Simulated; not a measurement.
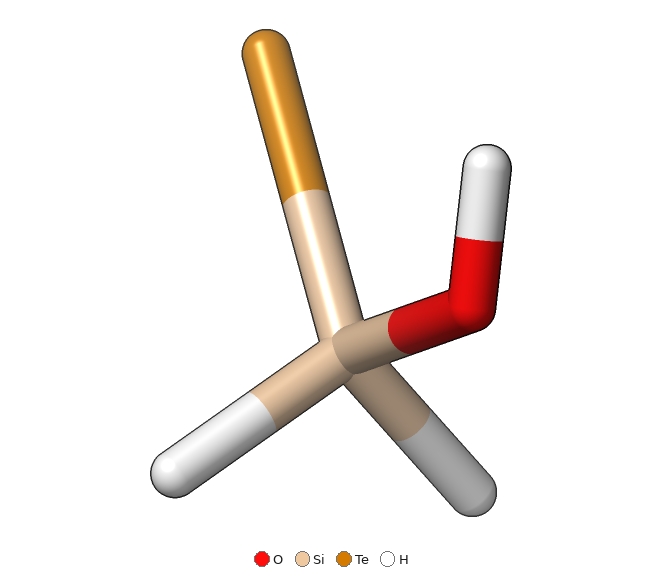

The picture comes from a calculation with the program.

The species has charge −1 and is a spin singlet.

Description:

It has 6 atoms: 3 hydrogen, 1 oxygen, 1 silicon and 1 tellurium (H₃OSiTe⁻). This geometry has Cs symmetry. Coordination: 1 O bent; 1 Si tetrahedral.

The PBE0-D4/def2-TZVPD run behind this (6 atoms in its input) needed 42 s on 2 threads of Arm Neoverse V1. The host was shared, and the program was a development build.
